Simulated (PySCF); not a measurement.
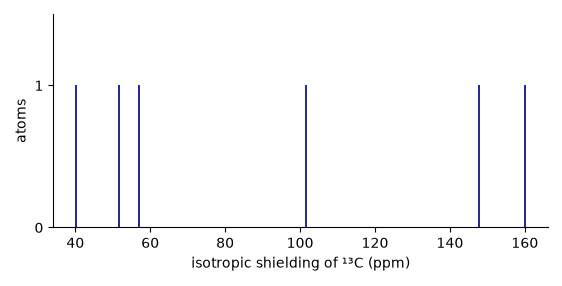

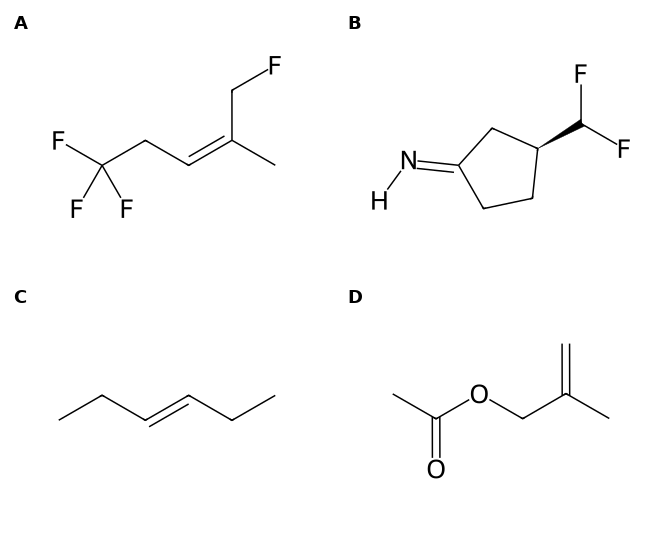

The sticks are computed shieldings of one of the molecules, for one fixed geometry (GFN2-xTB) with near-equal lines merged to their mean. Low shielding means a high chemical shift. Method: GIAO PBE0/pcSseg-1 NMR shielding, non-relativistic, gas phase (PySCF 2.14.0).

Question: Match the spectrum to a structure.

Answer: A, `C/C(=C/CC(F)(F)F)CF`. Its 6 C atoms give lines at 40.1, 51.6, 57.0, 101.5, 147.9, 160.2 ppm.

Run times: 4 timed runs behind this (PBE0/pcSseg-1 NMR shielding; inputs of 18 atoms) needed 30 to 47 s of wall time each, on one thread (processor not recorded).
